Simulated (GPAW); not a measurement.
# Calculation of the molecule and its ions, with input and output: C₂H₇Si (part 1 of 2)

- system: C₂H₇Si, multiplicity 2, SMILES [CH2]C[SiH3]
- method: PBE/dzp, UKS, scalar-relativistic datasets (GPAW 26.7.0)

The geometry comes from this level: GFN2-xTB.

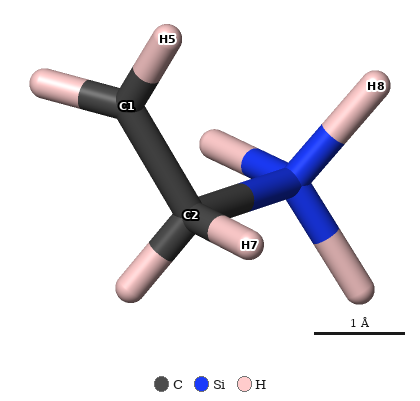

**Figure 1.** The input geometry (stick view, seen at a tilt; atoms are numbered from 1 in the order of the input).

Summary:

| quantity | value |
| --- | --- |
| outcome | converged |
| ionisation energy | 7.51 eV |
| hardware | 1 thread of Arm Neoverse V2, 24 GiB of memory available, shared host |
| wall time | 19 s |
| peak memory | 0.7 GiB |

Notes:

On so coarse a grid the energy depends on the position of the molecule, which gives spurious forces.

The input (run.py):
```python
from ase.io import read
from gpaw import GPAW

# Set up the molecule
molecule = read('gs.sdf')
molecule.center(vacuum=4.5)

energies = {}
for name, charge, unpaired in [('neutral', 0, 1), ('oxidised', 1, 0)]:
    molecule.set_initial_magnetic_moments([unpaired / len(molecule)] * len(molecule))
    calculator = GPAW(mode='lcao',
                      charge=charge,
                      h=0.22,
                      maxiter=100,
                      xc='PBE',
                      basis='dzp',
                      symmetry='off',
                      occupations={'name': 'fermi-dirac', 'width': 0.01, 'fixmagmom': unpaired > 0},
                      txt='-')
    molecule.calc = calculator
    energies[name] = molecule.get_potential_energy()
    print(f'{name:10} {energies[name]:12.5f} eV')

ip = energies['oxidised'] - energies['neutral']
print(f'Vertical IP = {ip:.3f} eV')
```

File gs.sdf:
```

     RDKit          3D

 10  9  0  0  0  0  0  0  0  0999 V2000
   -0.7487    0.5877   -1.1515 C   0  0  0  0  0  3  0  0  0  0  0  0
   -0.7802   -0.2132    0.0602 C   0  0  0  0  0  0  0  0  0  0  0  0
    1.0219   -0.2794    0.7746 Si  0  0  0  0  0  4  0  0  0  0  0  0
   -0.4891    0.1447   -2.0930 H   0  0  0  0  0  0  0  0  0  0  0  0
   -0.8347    1.6556   -1.1032 H   0  0  0  0  0  0  0  0  0  0  0  0
   -1.1032   -1.2352   -0.1355 H   0  0  0  0  0  0  0  0  0  0  0  0
   -1.4294    0.2220    0.8192 H   0  0  0  0  0  0  0  0  0  0  0  0
    1.4413    1.0912    1.0620 H   0  0  0  0  0  0  0  0  0  0  0  0
    1.8814   -0.8943   -0.2352 H   0  0  0  0  0  0  0  0  0  0  0  0
    1.0408   -1.0791    2.0024 H   0  0  0  0  0  0  0  0  0  0  0  0
  2  1  1  0
  3  2  1  0
  4  1  1  0
  5  1  1  0
  6  2  1  0
  7  2  1  0
  8  3  1  0
  9  3  1  0
 10  3  1  0
M  RAD  1   1   2
M  END
$$$$
```

Run as:
```bash
python run.py
```

Log:
```
__  _  _
 | _ |_)|_||  |
 |__||  | ||/\| - 26.7.0

units:  Angstrom and eV
cores:  1
OpenMP: False

Versions:
  Python: 3.12.14
  ASE:    3.29.0
  Numpy:  2.5.5
  Scipy:  1.18.1
  Libxc:  7.0.0

        _gpaw.cpython-312-aarch64-linux-gnu.so

Input parameters:
  mode=LCAO(),
  basis={'default': 'dzp'},
  charge=0.0,
  h=0.22,
  maxiter=100,
  occupations=Occupations(name='fermi-dirac', width=0.01, fixmagmom=True),
  symmetry=Symmetry(point_group=False, time_reversal=False),
  xc=XC(name='PBE')
        .-----------------------------.
       /|                             |
      / |                             |
     /  |                             |
    /   |                             |
   /    |                             |
  /     |                             |
 *      |                             |
 |      |                             |
 |      |                             |
 |      |      H     H H              |
 |      |            Si               |
 |      |      H CH    H              |
 |      |        C                    |
 |      |         H                   |
 |      |                             |
 |      .-----------------------------.
 |     /                             /
 |    /                             /
 |   /                             /
 |  /                             /
 | /                             /
 |/                             /
 *-----------------------------*

Atoms  # Å, Bohr magnetons
|   | symbol |        x |        y |        z |    initial magnetic moments |
|---|--------|----------|----------|----------|-----------------------------|
| 0 |      C | 5.180700 | 6.322900 | 5.441500 | ( 0.0000,  0.0000,  0.1000) |
| 1 |      C | 5.149200 | 5.522000 | 6.653200 | ( 0.0000,  0.0000,  0.1000) |
| 2 |     Si | 6.951300 | 5.455800 | 7.367600 | ( 0.0000,  0.0000,  0.1000) |
| 3 |      H | 5.440300 | 5.879900 | 4.500000 | ( 0.0000,  0.0000,  0.1000) |
| 4 |      H | 5.094700 | 7.390800 | 5.489800 | ( 0.0000,  0.0000,  0.1000) |
| 5 |      H | 4.826200 | 4.500000 | 6.457500 | ( 0.0000,  0.0000,  0.1000) |
| 6 |      H | 4.500000 | 5.957200 | 7.412200 | ( 0.0000,  0.0000,  0.1000) |
| 7 |      H | 7.370700 | 6.826400 | 7.655000 | ( 0.0000,  0.0000,  0.1000) |
| 8 |      H | 7.810800 | 4.840900 | 6.357800 | ( 0.0000,  0.0000,  0.1000) |
| 9 |      H | 6.970200 | 4.656100 | 8.595400 | ( 0.0000,  0.0000,  0.1000) |

Unit cell  # Å
| periodic |         x |         y |         z |   lengths |    angles |
|----------|-----------|-----------|-----------|-----------|-----------|
|       no | 12.310800 |  0.000000 |  0.000000 | 12.310800 | 90.000000 |
|       no |  0.000000 | 11.890800 |  0.000000 | 11.890800 | 90.000000 |
|       no |  0.000000 |  0.000000 | 13.095400 | 13.095400 | 90.000000 |

Number of symmetries: 1
Symmetry operations  # r_c * U_cc + t_c -> r_c
|   | kind |            matrix            |
|---|------|------------------------------|
| 0 |  E   |  1, 0, 0,  0, 1, 0,  0, 0, 1 |

BZ-sampling:
  Number of BZ points: 1
  Number of IBZ points: 1

  Monkhorst-Pack size: [1, 1, 1]
  Monkhorst-Pack shift: [0, 0, 0]

K-points  # in reciprocal-cell coordinates
|   |                                coordinates |     weight |
|---|--------------------------------------------|------------|
| 0 | (  0.00000000,   0.00000000,   0.00000000) | 1.00000000 |

basis functions: 74
Spin-components: 2 (collinear spins)
Bands:           16
Projectors:      36
Spin-degeneracy: 1
Datatype:        <class 'float'>

  Storage: CPU
  Wave functions: 18_944 bytes (18_944 per core)

Parallelization:
  kpt:    1
  domain: 1
  band:   1

Density:
  Valence electrons: 19.0
  Components: 2
  Grid points: [56 56 60]
  Charge: 0.0  # |e|

Potential:
  Grid points: [56 56 60]

species:
  C:
    name:    Carbon
    Z:       6.0
    valence: 4
    core:    2
    charge:  0.0  # [|e|]
    file:    C.PBE.gz
    compensation charges:
      type: gauss
      rc: 0.20  # [Å]
      lmax: 2
    cutoffs:
      filter: 1.14  # [Å]
      core: 1.14  # [Å]
    projectors
    | kind |    occ | energy [eV] | rcut [Å] |
    |------|--------|-------------|----------|
    |   2s |  2.000 |     -13.751 |    0.635 |
    |   2p |  2.000 |      -5.284 |    0.635 |
    |    s |        |      13.461 |    0.635 |
    |    p |        |      21.927 |    0.635 |
    |    d |        |       0.000 |    0.635 |

    LCAO basis set for C:
      Name: dzp
      File: C.dzp.basis.gz
      Number of radial functions: 5
      Number of spherical harmonics: 13
        l=0, rc=5.5469 Bohr: 2s-sz confined orbital
        l=1, rc=6.6719 Bohr: 2p-sz confined orbital
        l=0, rc=3.0312 Bohr: 2s-dz split-valence wave
        l=1, rc=3.7500 Bohr: 2p-dz split-valence wave
        l=2, rc=6.6719 Bohr: d-type Gaussian polarization
      Number of RI-basis functions 0

  Si:
    name:    Silicon
    Z:       14.0
    valence: 4
    core:    10
    charge:  0.0  # [|e|]
    file:    Si.PBE.gz
    compensation charges:
      type: gauss
      rc: 0.33  # [Å]
      lmax: 2
    cutoffs:
      filter: 1.86  # [Å]
      core: 2.06  # [Å]
    projectors
    | kind |    occ | energy [eV] | rcut [Å] |
    |------|--------|-------------|----------|
    |   3s |  2.000 |     -10.812 |    1.058 |
    |   3p |  2.000 |      -4.081 |    1.058 |
    |    s |        |      16.399 |    1.058 |
    |    p |        |      23.130 |    1.058 |
    |    d |        |       0.000 |    1.058 |

    LCAO basis set for Si:
      Name: dzp
      File: Si.dzp.basis.gz
      Number of radial functions: 5
      Number of spherical harmonics: 13
        l=0, rc=6.8594 Bohr: 3s-sz confined orbital
        l=1, rc=9.0625 Bohr: 3p-sz confined orbital
        l=0, rc=3.8906 Bohr: 3s-dz split-valence wave
        l=1, rc=5.2344 Bohr: 3p-dz split-valence wave
        l=2, rc=9.0625 Bohr: d-type Gaussian polarization
      Number of RI-basis functions 0

  H:
    name:    Hydrogen
    Z:       1.0
    valence: 1
    core:    0
    charge:  0.0  # [|e|]
    file:    H.PBE.gz
    compensation charges:
      type: gauss
      rc: 0.15  # [Å]
      lmax: 2
    cutoffs:
      filter: 0.85  # [Å]
      core: 0.53  # [Å]
    projectors
    | kind |    occ | energy [eV] | rcut [Å] |
    |------|--------|-------------|----------|
    |   1s |  1.000 |      -6.494 |    0.476 |
    |    s |        |      20.717 |    0.476 |
    |    p |        |       0.000 |    0.476 |

    LCAO basis set for H:
      Name: dzp
      File: H.dzp.basis.gz
      Number of radial functions: 3
      Number of spherical harmonics: 5
        l=0, rc=6.4219 Bohr: 1s-sz confined orbital
        l=0, rc=3.6094 Bohr: 1s-dz split-valence wave
        l=1, rc=6.4219 Bohr: p-type Gaussian polarization
      Number of RI-basis functions 0

Reference energy: -10029.031617  # eV

eigensolver:
  <gpaw.new.lcao.eigensolver.LCAOEigensolver object at 0xeb80561749b0>
density mixing:
  MSR1-Mixer
  Pratt-step length: 0.05
  Maximum mixing coefficient: 0.75
  Old densities: 10
  SVD Regularization: 0.005
  Good broyden scale: 1.0
  Trust region scale: 1.0
  Backstep threshold: 4.0
  History deletion threshold: 6.0
  Fourier metric: weight=20.0, sigma=0.015

occupation numbers:
  Fixed magnetic moment: 1.000
  Fermi-Dirac:
    width: 0.0100  # eV

FastPoissonSolver using
    Stencil: 6*3+1=19 point O(h^6) finite-difference Laplacian
    FFT axes: []
    FST axes: [np.int64(0), np.int64(1), np.int64(2)]

xc functional:
  name: PBE with 2 nearest neighbor stencil
interpolation: tri-quintic # 5. degree polynomial

        .-----------------------------.
       /|                             |
      / |                             |
     /  |                             |
    /   |                             |
   /    |                             |
  /     |                             |
 *      |                             |
 |      |                             |
 |      |                             |
 |      |      H     H H              |
 |      |            Si               |
 |      |      H CH    H              |
 |      |        C                    |
 |      |         H                   |
 |      |                             |
 |      .-----------------------------.
 |     /                             /
 |    /                             /
 |   /                             /
 |  /                             /
 | /                             /
 |/                             /
 *-----------------------------*

Atoms  # Å, Bohr magnetons
|   | symbol |        x |        y |        z |    initial magnetic moments |
|---|--------|----------|----------|----------|-----------------------------|
| 0 |      C | 5.180700 | 6.322900 | 5.441500 | ( 0.0000,  0.0000,  0.1000) |
| 1 |      C | 5.149200 | 5.522000 | 6.653200 | ( 0.0000,  0.0000,  0.1000) |
| 2 |     Si | 6.951300 | 5.455800 | 7.367600 | ( 0.0000,  0.0000,  0.1000) |
| 3 |      H | 5.440300 | 5.879900 | 4.500000 | ( 0.0000,  0.0000,  0.1000) |
| 4 |      H | 5.094700 | 7.390800 | 5.489800 | ( 0.0000,  0.0000,  0.1000) |
| 5 |      H | 4.826200 | 4.500000 | 6.457500 | ( 0.0000,  0.0000,  0.1000) |
| 6 |      H | 4.500000 | 5.957200 | 7.412200 | ( 0.0000,  0.0000,  0.1000) |
| 7 |      H | 7.370700 | 6.826400 | 7.655000 | ( 0.0000,  0.0000,  0.1000) |
| 8 |      H | 7.810800 | 4.840900 | 6.357800 | ( 0.0000,  0.0000,  0.1000) |
| 9 |      H | 6.970200 | 4.656100 | 8.595400 | ( 0.0000,  0.0000,  0.1000) |

Unit cell  # Å
| periodic |         x |         y |         z |   lengths |    angles |
|----------|-----------|-----------|-----------|-----------|-----------|
|       no | 12.310800 |  0.000000 |  0.000000 | 12.310800 | 90.000000 |
|       no |  0.000000 | 11.890800 |  0.000000 | 11.890800 | 90.000000 |
|       no |  0.000000 |  0.000000 | 13.095400 | 13.095400 | 90.000000 |

Number of symmetries: 1
Symmetry operations  # r_c * U_cc + t_c -> r_c
|   | kind |            matrix            |
|---|------|------------------------------|
| 0 |  E   |  1, 0, 0,  0, 1, 0,  0, 0, 1 |

BZ-sampling:
  Number of BZ points: 1
  Number of IBZ points: 1

  Monkhorst-Pack size: [1, 1, 1]
  Monkhorst-Pack shift: [0, 0, 0]

K-points  # in reciprocal-cell coordinates
|   |                                coordinates |     weight |
|---|--------------------------------------------|------------|
| 0 | (  0.00000000,   0.00000000,   0.00000000) | 1.00000000 |

basis functions: 74
Spin-components: 2 (collinear spins)
Bands:           16
Projectors:      36
Spin-degeneracy: 1
Datatype:        <class 'float'>

  Storage: CPU
  Wave functions: 18_944 bytes (18_944 per core)

Parallelization:
  kpt:    1
  domain: 1
  band:   1

Density:
  Valence electrons: 19.0
  Components: 2
  Grid points: [56 56 60]
  Charge: 0.0  # |e|

Potential:
  Grid points: [56 56 60]

species:
  C:
    name:    Carbon
    Z:       6.0
    valence: 4
    core:    2
    charge:  0.0  # [|e|]
    file:    C.PBE.gz
    compensation charges:
      type: gauss
      rc: 0.20  # [Å]
      lmax: 2
    cutoffs:
      filter: 1.14  # [Å]
      core: 1.14  # [Å]
    projectors
    | kind |    occ | energy [eV] | rcut [Å] |
    |------|--------|-------------|----------|
    |   2s |  2.000 |     -13.751 |    0.635 |
    |   2p |  2.000 |      -5.284 |    0.635 |
    |    s |        |      13.461 |    0.635 |
    |    p |        |      21.927 |    0.635 |
    |    d |        |       0.000 |    0.635 |

    LCAO basis set for C:
      Name: dzp
      File: C.dzp.basis.gz
      Number of radial functions: 5
      Number of spherical harmonics: 13
        l=0, rc=5.5469 Bohr: 2s-sz confined orbital
        l=1, rc=6.6719 Bohr: 2p-sz confined orbital
        l=0, rc=3.0312 Bohr: 2s-dz split-valence wave
        l=1, rc=3.7500 Bohr: 2p-dz split-valence wave
        l=2, rc=6.6719 Bohr: d-type Gaussian polarization
      Number of RI-basis functions 0

  Si:
    name:    Silicon
    Z:       14.0
    valence: 4
    core:    10
    charge:  0.0  # [|e|]
    file:    Si.PBE.gz
    compensation charges:
      type: gauss
      rc: 0.33  # [Å]
      lmax: 2
    cutoffs:
      filter: 1.86  # [Å]
      core: 2.06  # [Å]
    projectors
    | kind |    occ | energy [eV] | rcut [Å] |
    |------|--------|-------------|----------|
    |   3s |  2.000 |     -10.812 |    1.058 |
    |   3p |  2.000 |      -4.081 |    1.058 |
    |    s |        |      16.399 |    1.058 |
    |    p |        |      23.130 |    1.058 |
    |    d |        |       0.000 |    1.058 |

    LCAO basis set for Si:
      Name: dzp
      File: Si.dzp.basis.gz
      Number of radial functions: 5
      Number of spherical harmonics: 13
        l=0, rc=6.8594 Bohr: 3s-sz confined orbital
        l=1, rc=9.0625 Bohr: 3p-sz confined orbital
        l=0, rc=3.8906 Bohr: 3s-dz split-valence wave
        l=1, rc=5.2344 Bohr: 3p-dz split-valence wave
        l=2, rc=9.0625 Bohr: d-type Gaussian polarization
      Number of RI-basis functions 0

  H:
    name:    Hydrogen
    Z:       1.0
    valence: 1
    core:    0
    charge:  0.0  # [|e|]
    file:    H.PBE.gz
    compensation charges:
      type: gauss
      rc: 0.15  # [Å]
      lmax: 2
    cutoffs:
      filter: 0.85  # [Å]
      core: 0.53  # [Å]
    projectors
    | kind |    occ | energy [eV] | rcut [Å] |
    |------|--------|-------------|----------|
    |   1s |  1.000 |      -6.494 |    0.476 |
    |    s |        |      20.717 |    0.476 |
    |    p |        |       0.000 |    0.476 |

    LCAO basis set for H:
      Name: dzp
      File: H.dzp.basis.gz
      Number of radial functions: 3
      Number of spherical harmonics: 5
        l=0, rc=6.4219 Bohr: 1s-sz confined orbital
        l=0, rc=3.6094 Bohr: 1s-dz split-valence wave
        l=1, rc=6.4219 Bohr: p-type Gaussian polarization
      Number of RI-basis functions 0

Reference energy: -10029.031617  # eV

eigensolver:
  <gpaw.new.lcao.eigensolver.LCAOEigensolver object at 0xeb804b72c9b0>
density mixing:
  MSR1-Mixer
  Pratt-step length: 0.05
  Maximum mixing coefficient: 0.75
  Old densities: 10
  SVD Regularization: 0.005
  Good broyden scale: 1.0
  Trust region scale: 1.0
  Backstep threshold: 4.0
  History deletion threshold: 6.0
  Fourier metric: weight=20.0, sigma=0.015

occupation numbers:
  Fixed magnetic moment: 1.000
  Fermi-Dirac:
    width: 0.0100  # eV

FastPoissonSolver using
    Stencil: 6*3+1=19 point O(h^6) finite-difference Laplacian
    FFT axes: []
    FST axes: [np.int64(0), np.int64(1), np.int64(2)]

xc functional:
  name: PBE with 2 nearest neighbor stencil
interpolation: tri-quintic # 5. degree polynomial

Initialization done in: 3.394 s

convergence criteria:
- Maximum [total energy] change in last 3 cyles: 0.0005 eV / valence electron
- Maximum integral of absolute [dens]ity change: 0.0001 electrons / valence electron
- Maximum integral of absolute [eigenst]ate change: 4e-08 eV^2 / valence electron
maximum number of iterations: 100
```
